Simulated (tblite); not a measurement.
Geometry relaxation of C4H12Si (charge +1) (part 1 of 2)

- system: C4H12Si, charge +1, multiplicity 2
- method: GFN2-xTB geometry optimisation, gas phase (tblite 0.8.0)

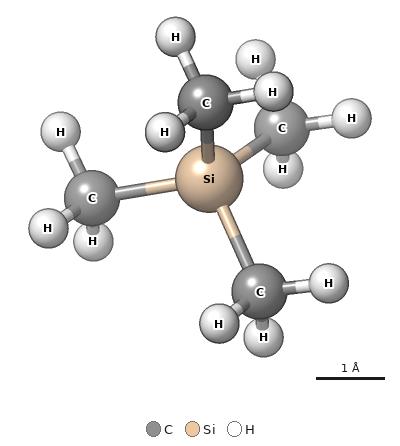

Fig. 1: The input geometry (ball-and-stick view, seen at a tilt).

### The input
```
{"job": {"kind": "relax", "xc": "GFN2-xTB", "basis": "xTB"}, "charge": 1, "multiplicity": 2}
C     -0.166000    -1.238200    -1.419700
Si    -0.011300     0.009300    -0.024100
C     -0.027100     1.746000    -0.686300
C     -1.419100    -0.216600     1.199600
C      1.637000    -0.290000     0.890400
H     -1.151600    -1.095200    -1.948500
H     -0.149100    -2.262800    -1.054000
H      0.637800    -1.104500    -2.147900
H      0.101400     2.491000     0.109900
H     -1.017400     1.959600    -1.175700
H      0.745900     1.905200    -1.440300
H     -2.401100    -0.088100     0.732000
H     -1.418700    -1.242600     1.667700
H     -1.334900     0.486000     2.042600
H      1.691300    -1.289300     1.291000
H      2.481000    -0.151600     0.208400
H      1.774600     0.427700     1.715600
```

The first line tells a small driver script what to run in tblite; the rest is the geometry in Å.

Run as:
```bash
OMP_NUM_THREADS=1 python <driver script> task.json out
```

### Output
```
step      E/eV     max force
  0    -432.45314    1.955
  1    -432.59766    0.660
  2    -432.61450    0.218
  3    -432.61867    0.192
  4    -432.62551    0.130
  5    -432.62808    0.122
  6    -432.63256    0.160
  7    -432.63847    0.223
  8    -432.64526    0.242
  9    -432.65229    0.176
 10    -432.65771    0.140
 11    -432.66214    0.157
 12    -432.66974    0.204
 13    -432.67520    0.204
 14    -432.67926    0.145
 15    -432.68253    0.152
 16    -432.68620    0.160
 17    -432.68980    0.147
 18    -432.69281    0.135
 19    -432.69551    0.138
 20    -432.69947    0.178
 21    -432.70649    0.264
 22    -432.71716    0.326
 23    -432.72956    0.402
 24    -432.74208    0.359
 25    -432.75532    0.299
 26    -432.76617    0.260
 27    -432.77323    0.170
 28    -432.77716    0.134
 29    -432.77870    0.074
 30    -432.77945    0.067
 31    -432.78010    0.057
 32    -432.78069    0.065
 33    -432.78114    0.057
 34    -432.78141    0.038
 35    -432.78156    0.023
 36    -432.78165    0.022
 37    -432.78169    0.019
 38    -432.78172    0.009
```

### Trajectory as extended XYZ (Å, eV, eV/Å), 28 of the 39 frames kept, from step=0 to step=38
```
17
Properties=species:S:1:pos:R:3:forces:R:3 step=0 energy=-432.45314
C    -0.1660   -1.2382   -1.4197   -0.9400  -0.5340  -1.2030
Si   -0.0113    0.0093   -0.0241    0.1290  -0.2970   0.3370
C    -0.0271    1.7460   -0.6863   -0.7530   1.5560  -0.7190
C    -1.4191   -0.2166    1.1996   -0.9240  -0.9750   1.4210
C     1.6370   -0.2900    0.8904    0.9980   0.4970   0.4100
H    -1.1516   -1.0952   -1.9485    0.9820  -0.1090   0.4750
H    -0.1491   -2.2628   -1.0540    0.0550   0.0520  -0.0280
H     0.6378   -1.1045   -2.1479   -0.1700  -0.0510   0.1320
H     0.1014    2.4910    0.1099    0.0120  -0.2110  -0.2670
H    -1.0174    1.9596   -1.1757    0.8820  -0.2040   0.4340
H     0.7459    1.9052   -1.4403   -0.0780   0.0130   0.1390
H    -2.4011   -0.0881    0.7320    0.2970   0.0370   0.0720
H    -1.4187   -1.2426    1.6677    0.0670   0.9170  -0.5630
H    -1.3349    0.4860    2.0426   -0.0210  -0.1360  -0.4090
H     1.6913   -1.2893    1.2910   -0.1160  -0.2360   0.0700
H     2.4810   -0.1516    0.2084   -0.2130  -0.0320   0.0430
H     1.7746    0.4277    1.7156   -0.2080  -0.2880  -0.3440
17
Properties=species:S:1:pos:R:3:forces:R:3 step=1 energy=-432.59766
C    -0.1795   -1.2459   -1.4369   -0.2240  -0.2380  -0.3680
Si   -0.0095    0.0050   -0.0193    0.0860  -0.1540   0.2330
C    -0.0378    1.7683   -0.6966   -0.0920   0.5180  -0.2730
C    -1.4323   -0.2305    1.2199   -0.4030  -0.2490   0.4590
C     1.6513   -0.2828    0.8962    0.2910  -0.0010   0.1650
H    -1.1375   -1.0967   -1.9417    0.2270  -0.0700   0.0010
H    -0.1484   -2.2621   -1.0544    0.0100  -0.0150  -0.0400
H     0.6354   -1.1053   -2.1460   -0.1260  -0.0430   0.0170
H     0.1015    2.4880    0.1060    0.0250   0.0280  -0.0610
H    -1.0048    1.9566   -1.1695    0.1710   0.0020   0.0580
H     0.7448    1.9054   -1.4383   -0.0210   0.0890   0.0190
H    -2.3969   -0.0876    0.7330    0.1170   0.0070   0.0500
H    -1.4177   -1.2295    1.6597   -0.0070   0.1000  -0.1100
H    -1.3352    0.4840    2.0367   -0.0250   0.0040  -0.1100
H     1.6897   -1.2927    1.2920   -0.0650  -0.0150   0.0210
H     2.4780   -0.1521    0.2090    0.0720   0.0270  -0.1000
H     1.7716    0.4236    1.7107   -0.0370   0.0100   0.0400
17
Properties=species:S:1:pos:R:3:forces:R:3 step=3 energy=-432.61867
C    -0.1849   -1.2529   -1.4462   -0.0130  -0.0090   0.0410
Si   -0.0065   -0.0001   -0.0113    0.0380  -0.0520   0.0980
C    -0.0391    1.7828   -0.7038    0.0590   0.0060  -0.0030
C    -1.4437   -0.2367    1.2328   -0.0090  -0.0190   0.0200
C     1.6600   -0.2824    0.9006    0.0480   0.0200   0.0100
H    -1.1329   -1.0992   -1.9442   -0.0710  -0.0580  -0.1640
H    -0.1482   -2.2635   -1.0559   -0.0090  -0.0810  -0.0320
H     0.6314   -1.1068   -2.1464   -0.0380  -0.0300  -0.0660
H     0.1026    2.4901    0.1045    0.0320   0.1030   0.0050
H    -1.0016    1.9577   -1.1691   -0.0590   0.0620  -0.0670
H     0.7451    1.9094   -1.4389    0.0590   0.1190  -0.0770
H    -2.3945   -0.0873    0.7343   -0.0680   0.0020   0.0060
H    -1.4185   -1.2298    1.6578   -0.0560  -0.1690   0.0720
H    -1.3363    0.4850    2.0343   -0.0390   0.0640   0.0550
H     1.6878   -1.2936    1.2933   -0.0040  -0.0050   0.0380
H     2.4810   -0.1511    0.2057    0.0810   0.0190  -0.0330
H     1.7711    0.4244    1.7132    0.0500   0.0280   0.0960
17
Properties=species:S:1:pos:R:3:forces:R:3 step=4 energy=-432.62551
C    -0.1878   -1.2566   -1.4484   -0.0690   0.0710   0.0610
Si   -0.0033   -0.0049   -0.0030   -0.0130   0.0180  -0.0320
C    -0.0367    1.7897   -0.7071    0.0280  -0.0930   0.0190
C    -1.4493   -0.2401    1.2395    0.0950  -0.0620  -0.0500
C     1.6664   -0.2809    0.9029   -0.0070   0.0520   0.0130
H    -1.1344   -1.1030   -1.9533   -0.0230  -0.0760  -0.1030
H    -0.1485   -2.2680   -1.0581   -0.0260  -0.0460  -0.0380
H     0.6277   -1.1089   -2.1498   -0.0290  -0.0190  -0.0370
H     0.1046    2.4959    0.1040    0.0270   0.0570  -0.0280
H    -1.0032    1.9611   -1.1722    0.0330   0.0230  -0.0180
H     0.7481    1.9169   -1.4429    0.0230   0.0980  -0.0410
H    -2.3967   -0.0871    0.7352   -0.0640  -0.0210   0.0260
H    -1.4215   -1.2383    1.6605   -0.0870  -0.0400   0.0640
H    -1.3387    0.4885    2.0359   -0.0490  -0.0030   0.0510
H     1.6867   -1.2946    1.2958    0.0330   0.0600   0.0160
H     2.4861   -0.1498    0.2026    0.0320   0.0090   0.0580
H     1.7731    0.4260    1.7189    0.0970  -0.0270   0.0370
17
Properties=species:S:1:pos:R:3:forces:R:3 step=6 energy=-432.63256
C    -0.1956   -1.2575   -1.4487   -0.0720   0.0250  -0.0390
Si   -0.0008   -0.0090    0.0037   -0.0550   0.0670  -0.1340
C    -0.0314    1.7934   -0.7104    0.0480  -0.0380  -0.0150
C    -1.4513   -0.2480    1.2452    0.0330  -0.0530  -0.0160
C     1.6735   -0.2755    0.9071   -0.0420   0.0620   0.0340
H    -1.1371   -1.1129   -1.9701    0.0110  -0.0780  -0.0190
H    -0.1511   -2.2745   -1.0634   -0.0580   0.0780  -0.0320
H     0.6205   -1.1125   -2.1547   -0.0610   0.0140   0.0520
H     0.1087    2.5051    0.1005    0.0210  -0.0540  -0.0750
H    -1.0014    1.9659   -1.1764    0.1290  -0.0490   0.0390
H     0.7520    1.9320   -1.4493   -0.0320   0.0540   0.0180
H    -2.4014   -0.0889    0.7388    0.0640  -0.0680   0.0530
H    -1.4311   -1.2494    1.6678   -0.0960   0.0900   0.0480
H    -1.3447    0.4904    2.0395   -0.0230  -0.1370  -0.0320
H     1.6877   -1.2911    1.2995    0.0350   0.0930  -0.0050
H     2.4936   -0.1475    0.2036   -0.0310   0.0210   0.1060
H     1.7826    0.4259    1.7278    0.1290  -0.0270   0.0160
17
Properties=species:S:1:pos:R:3:forces:R:3 step=7 energy=-432.63847
C    -0.2043   -1.2571   -1.4493   -0.0500  -0.0270  -0.1240
Si   -0.0003   -0.0106    0.0056   -0.0710   0.0880  -0.1640
C    -0.0250    1.7947   -0.7134    0.0560   0.0220  -0.0470
C    -1.4514   -0.2563    1.2491   -0.0300  -0.0300   0.0270
C     1.6783   -0.2689    0.9116   -0.0610   0.0470   0.0480
H    -1.1396   -1.1240   -1.9860    0.0040  -0.0570   0.0380
H    -0.1550   -2.2783   -1.0692   -0.0800   0.1550  -0.0030
H     0.6123   -1.1153   -2.1579   -0.0650   0.0480   0.0980
H     0.1129    2.5120    0.0954    0.0230  -0.1280  -0.0750
H    -0.9965    1.9689   -1.1792    0.1580  -0.0960   0.0570
H     0.7547    1.9471   -1.4546   -0.0400   0.0120   0.0330
H    -2.4042   -0.0925    0.7434    0.1480  -0.0950   0.0380
H    -1.4426   -1.2571    1.6761   -0.0740   0.1360   0.0390
H    -1.3508    0.4883    2.0422    0.0180  -0.2090  -0.0760
H     1.6897   -1.2852    1.3027    0.0170   0.0830  -0.0110
H     2.4996   -0.1449    0.2076   -0.0760   0.0420   0.1000
H     1.7950    0.4251    1.7363    0.1230   0.0090   0.0210
17
Properties=species:S:1:pos:R:3:forces:R:3 step=8 energy=-432.64526
C    -0.2143   -1.2561   -1.4511   -0.0190  -0.0720  -0.1770
Si   -0.0014   -0.0100    0.0037   -0.0670   0.0880  -0.1340
C    -0.0171    1.7945   -0.7167    0.0580   0.0740  -0.0670
C    -1.4504   -0.2652    1.2522   -0.0820  -0.0050   0.0550
C     1.6812   -0.2611    0.9169   -0.0600   0.0240   0.0540
H    -1.1427   -1.1367   -2.0020   -0.0290  -0.0140   0.0770
H    -0.1608   -2.2795   -1.0751   -0.0920   0.1840   0.0400
H     0.6030   -1.1172   -2.1595   -0.0360   0.0790   0.0990
H     0.1178    2.5169    0.0887    0.0310  -0.1690  -0.0410
H    -0.9886    1.9703   -1.1811    0.1300  -0.1180   0.0450
H     0.7569    1.9631   -1.4598   -0.0160  -0.0320   0.0220
H    -2.4049   -0.0981    0.7488    0.1850  -0.1030  -0.0080
H    -1.4562   -1.2628    1.6858   -0.0250   0.1230   0.0270
H    -1.3569    0.4822    2.0442    0.0670  -0.2190  -0.0780
H     1.6924   -1.2772    1.3059   -0.0130   0.0370  -0.0040
H     2.5042   -0.1414    0.2142   -0.1080   0.0660   0.0600
H     1.8106    0.4242    1.7455    0.0770   0.0580   0.0290
17
Properties=species:S:1:pos:R:3:forces:R:3 step=10 energy=-432.65771
C    -0.2235   -1.2542   -1.4576   -0.0270   0.0130  -0.0590
Si   -0.0072   -0.0026   -0.0088    0.0220  -0.0330   0.0530
C    -0.0076    1.7909   -0.7203    0.0610   0.0440  -0.0680
C    -1.4472   -0.2727    1.2515   -0.0140  -0.0430   0.0200
C     1.6763   -0.2526    0.9231   -0.0330   0.0320   0.0640
H    -1.1485   -1.1470   -2.0096   -0.1190   0.0400   0.0040
H    -0.1709   -2.2709   -1.0767   -0.0610   0.0420   0.1030
H     0.5960   -1.1135   -2.1563    0.0470   0.0830  -0.0190
H     0.1236    2.5110    0.0822    0.0560  -0.0790   0.0770
H    -0.9758    1.9644   -1.1805   -0.0330  -0.0620  -0.0490
H     0.7584    1.9729   -1.4630    0.0910  -0.0310  -0.0720
H    -2.3978   -0.1085    0.7515    0.0410  -0.0470  -0.1250
H    -1.4686   -1.2598    1.6959    0.0510  -0.0740   0.0310
H    -1.3575    0.4654    2.0438    0.1180  -0.0260   0.0330
H     1.6947   -1.2676    1.3077   -0.0790  -0.0410   0.0250
H     2.5004   -0.1350    0.2246   -0.0890   0.0870  -0.0590
H     1.8280    0.4258    1.7529   -0.0320   0.0960   0.0410
17
Properties=species:S:1:pos:R:3:forces:R:3 step=11 energy=-432.66214
C    -0.2259   -1.2534   -1.4613   -0.0330   0.0700   0.0160
Si   -0.0088   -0.0006   -0.0121    0.0480  -0.0710   0.1020
C    -0.0041    1.7908   -0.7227    0.0380  -0.0130  -0.0480
C    -1.4466   -0.2750    1.2514    0.0520  -0.0520  -0.0160
C     1.6732   -0.2501    0.9260   -0.0220   0.0250   0.0490
H    -1.1525   -1.1478   -2.0094   -0.1220   0.0470  -0.0310
H    -0.1751   -2.2664   -1.0739   -0.0420  -0.0030   0.0960
H     0.5960   -1.1099   -2.1550    0.0420   0.0620  -0.0530
H     0.1261    2.5060    0.0826    0.0610  -0.0370   0.0910
H    -0.9729    1.9603   -1.1808   -0.0580  -0.0290  -0.0710
H     0.7604    1.9730   -1.4647    0.1190  -0.0140  -0.0990
H    -2.3938   -0.1126    0.7487   -0.0200  -0.0250  -0.1360
H    -1.4697   -1.2590    1.6985    0.0590  -0.1420   0.0340
H    -1.3540    0.4595    2.0439    0.1070   0.0380   0.0640
H     1.6932   -1.2664    1.3084   -0.0840  -0.0200   0.0280
H     2.4960   -0.1313    0.2262   -0.0860   0.0800  -0.0670
H     1.8310    0.4286    1.7548   -0.0590   0.0830   0.0390
17
Properties=species:S:1:pos:R:3:forces:R:3 step=13 energy=-432.67520
C    -0.2359   -1.2474   -1.4718   -0.0420   0.1340   0.1480
Si   -0.0098    0.0000   -0.0141    0.0630  -0.0810   0.1320
C     0.0083    1.7908   -0.7336   -0.0050  -0.1340   0.0130
C    -1.4429   -0.2858    1.2516    0.1300  -0.0640  -0.0470
C     1.6641   -0.2409    0.9377    0.0010   0.0220  -0.0110
H    -1.1707   -1.1471   -2.0108    0.0000   0.0610  -0.0460
H    -0.1900   -2.2519   -1.0605    0.0050  -0.0100  -0.0010
H     0.5964   -1.0959   -2.1542   -0.0790  -0.0260  -0.0610
H     0.1377    2.4884    0.0881    0.0470   0.0090  -0.0040
H    -0.9663    1.9469   -1.1862   -0.0010   0.0530  -0.0680
H     0.7739    1.9727   -1.4760    0.0670  -0.0040  -0.0480
H    -2.3822   -0.1262    0.7331   -0.0440   0.0050  -0.0290
H    -1.4691   -1.2659    1.7079    0.0590  -0.1560  -0.0230
H    -1.3372    0.4437    2.0470    0.0140   0.0810   0.0310
H     1.6835   -1.2624    1.3124   -0.0420   0.0800   0.0380
H     2.4773   -0.1150    0.2266   -0.0560   0.0330  -0.0240
H     1.8356    0.4420    1.7633   -0.1160  -0.0030   0.0000
17
Properties=species:S:1:pos:R:3:forces:R:3 step=14 energy=-432.67926
C    -0.2394   -1.2433   -1.4721   -0.0350   0.0870   0.1100
Si   -0.0081   -0.0024   -0.0104    0.0310  -0.0290   0.0750
C     0.0118    1.7890   -0.7371    0.0020  -0.1120   0.0110
C    -1.4400   -0.2902    1.2515    0.0720  -0.0540  -0.0040
C     1.6619   -0.2380    0.9411   -0.0040   0.0260  -0.0210
H    -1.1762   -1.1447   -2.0118    0.0580   0.0650  -0.0100
H    -0.1942   -2.2477   -1.0561    0.0070   0.0280  -0.0410
H     0.5948   -1.0922   -2.1553   -0.1320  -0.0440  -0.0240
H     0.1423    2.4830    0.0900    0.0330  -0.0150  -0.0700
H    -0.9649    1.9442   -1.1896    0.0610   0.0520  -0.0390
H     0.7797    1.9719   -1.4805    0.0040  -0.0230   0.0150
H    -2.3793   -0.1300    0.7273    0.0220  -0.0070   0.0470
H    -1.4666   -1.2720    1.7096    0.0500  -0.0810  -0.0570
H    -1.3314    0.4413    2.0483   -0.0270   0.0190  -0.0290
H     1.6790   -1.2601    1.3146   -0.0090   0.0910   0.0430
H     2.4702   -0.1092    0.2252   -0.0250   0.0160   0.0000
H     1.8331    0.4465    1.7658   -0.1090  -0.0200  -0.0060
17
Properties=species:S:1:pos:R:3:forces:R:3 step=15 energy=-432.68253
C    -0.2424   -1.2389   -1.4702   -0.0240   0.0240   0.0440
Si   -0.0063   -0.0048   -0.0061   -0.0040   0.0210   0.0100
C     0.0143    1.7857   -0.7392    0.0140  -0.0580   0.0000
C    -1.4368   -0.2943    1.2515    0.0030  -0.0390   0.0380
C     1.6603   -0.2355    0.9429   -0.0100   0.0280  -0.0180
H    -1.1788   -1.1416   -2.0127    0.0750   0.0700   0.0250
H    -0.1968   -2.2443   -1.0540    0.0010   0.0520  -0.0570
H     0.5909   -1.0906   -2.1567   -0.1470  -0.0400   0.0050
H     0.1461    2.4791    0.0900    0.0230  -0.0360  -0.1050
H    -0.9628    1.9434   -1.1928    0.0990   0.0360  -0.0150
H     0.7838    1.9708   -1.4832   -0.0360  -0.0470   0.0570
H    -2.3768   -0.1326    0.7243    0.0760  -0.0240   0.0960
H    -1.4637   -1.2781    1.7096    0.0430  -0.0180  -0.0740
H    -1.3279    0.4401    2.0486   -0.0480  -0.0400  -0.0670
H     1.6757   -1.2568    1.3170    0.0170   0.0740   0.0470
H     2.4650   -0.1050    0.2240    0.0080   0.0070   0.0130
H     1.8290    0.4492    1.7675   -0.0910  -0.0120   0.0000
17
Properties=species:S:1:pos:R:3:forces:R:3 step=17 energy=-432.68980
C    -0.2508   -1.2270   -1.4634   -0.0030  -0.0890  -0.0820
Si   -0.0035   -0.0074    0.0017   -0.0590   0.0800  -0.1080
C     0.0213    1.7738   -0.7440    0.0250   0.0630  -0.0210
C    -1.4282   -0.3059    1.2527   -0.0820  -0.0040   0.0700
C     1.6550   -0.2277    0.9464    0.0010   0.0170   0.0110
H    -1.1819   -1.1298   -2.0127   -0.0040   0.0820   0.0640
H    -0.2036   -2.2334   -1.0519   -0.0240   0.0170  -0.0390
H     0.5743   -1.0884   -2.1595   -0.0610   0.0040   0.0120
H     0.1565    2.4676    0.0838    0.0140  -0.0120  -0.0790
H    -0.9519    1.9431   -1.2011    0.0780   0.0010  -0.0040
H     0.7914    1.9645   -1.4863   -0.0220  -0.0920   0.0560
H    -2.3666   -0.1409    0.7230    0.0660  -0.0450   0.1050
H    -1.4546   -1.2927    1.7055    0.0400   0.0250  -0.0560
H    -1.3226    0.4339    2.0459   -0.0560  -0.0910  -0.0380
H     1.6698   -1.2451    1.3257    0.0580  -0.0010   0.0490
H     2.4535   -0.0944    0.2230    0.0720   0.0020   0.0360
H     1.8148    0.4555    1.7716   -0.0420   0.0450   0.0250
17
Properties=species:S:1:pos:R:3:forces:R:3 step=18 energy=-432.69281
C    -0.2552   -1.2229   -1.4618   -0.0040  -0.0850  -0.0840
Si   -0.0038   -0.0064    0.0021   -0.0520   0.0580  -0.1100
C     0.0252    1.7688   -0.7465    0.0170   0.0750  -0.0180
C    -1.4251   -0.3117    1.2542   -0.0500   0.0010   0.0350
C     1.6521   -0.2234    0.9483    0.0110   0.0070   0.0230
H    -1.1838   -1.1226   -2.0114   -0.0700   0.0780   0.0530
H    -0.2076   -2.2279   -1.0518   -0.0350  -0.0390  -0.0210
H     0.5652   -1.0871   -2.1607    0.0100   0.0220  -0.0190
H     0.1619    2.4619    0.0790    0.0180   0.0370  -0.0260
H    -0.9447    1.9428   -1.2050    0.0240   0.0030  -0.0220
H     0.7947    1.9597   -1.4866    0.0300  -0.0930   0.0100
H    -2.3607   -0.1461    0.7248   -0.0100  -0.0420   0.0650
H    -1.4498   -1.2989    1.7027    0.0430  -0.0070  -0.0280
H    -1.3215    0.4286    2.0442   -0.0430  -0.0620   0.0260
H     1.6686   -1.2392    1.3308    0.0620  -0.0200   0.0400
H     2.4496   -0.0893    0.2240    0.0790   0.0020   0.0510
H     1.8077    0.4595    1.7742   -0.0290   0.0650   0.0230
17
Properties=species:S:1:pos:R:3:forces:R:3 step=20 energy=-432.69947
C    -0.2659   -1.2191   -1.4636   -0.0180   0.0110  -0.0140
Si   -0.0071   -0.0020   -0.0032    0.0160  -0.0490  -0.0150
C     0.0347    1.7634   -0.7531   -0.0060   0.0260   0.0020
C    -1.4208   -0.3247    1.2588    0.0680   0.0010  -0.0730
C     1.6477   -0.2136    0.9546    0.0110  -0.0070   0.0290
H    -1.1938   -1.1043   -2.0072   -0.1450   0.0370   0.0220
H    -0.2190   -2.2210   -1.0535   -0.0520  -0.1250  -0.0190
H     0.5477   -1.0832   -2.1655    0.1040   0.0210  -0.0780
H     0.1748    2.4550    0.0681    0.0250   0.1400   0.0630
H    -0.9289    1.9432   -1.2155   -0.0740   0.0360  -0.0630
H     0.8053    1.9454   -1.4887    0.1270  -0.0650  -0.0830
H    -2.3517   -0.1600    0.7322   -0.1730  -0.0310  -0.0280
H    -1.4382   -1.3139    1.6967    0.0550  -0.0710   0.0220
H    -1.3223    0.4142    2.0444   -0.0060   0.0110   0.1530
H     1.6703   -1.2274    1.3441    0.0460  -0.0020   0.0070
H     2.4471   -0.0782    0.2304    0.0430   0.0060   0.0980
H     1.7928    0.4720    1.7815   -0.0200   0.0610  -0.0220
```

The GFN2-xTB geometry optimisation behind this (17 atoms in its input) took 0.2 s (wall time) on one thread of Arm Neoverse V2. The host was shared with other jobs, which can slow a run.
